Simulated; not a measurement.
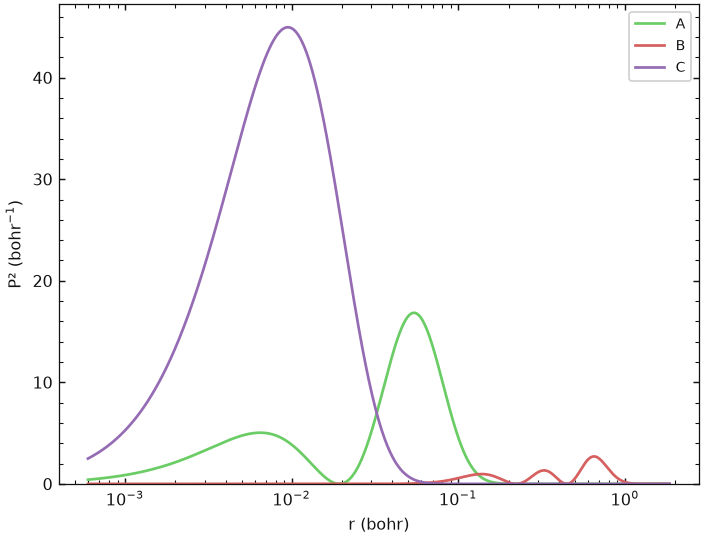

The Po⁷⁸⁺ ion in the configuration [He] 2s2 2p1 6f1 (2p1/2: 1, 6f5/2: 1). Theory: Dirac Kohn-Sham, PBE, spin-unpolarised, spherical densities, finite nucleus (computed with the in-house radial solver).

The plot shows the radial probability densities P² (large components) of 1s, 2s and 6f5/2.

> Which curve belongs to which orbital?

A is 2s; B is 6f5/2; C is 1s. 1s: outer maximum at 0.00947 bohr, ⟨r⟩ = 0.0155 bohr, 0 nodes, eigenvalue −103.0 keV; 2s: outer maximum at 0.0543 bohr, ⟨r⟩ = 0.0624 bohr, 1 node, eigenvalue −25.44 keV; 6f5/2: outer maximum at 0.652 bohr, ⟨r⟩ = 0.597 bohr, 2 nodes, eigenvalue −2376 eV.

Cost: the run behind this took 0.03 s on one thread (processor not recorded).
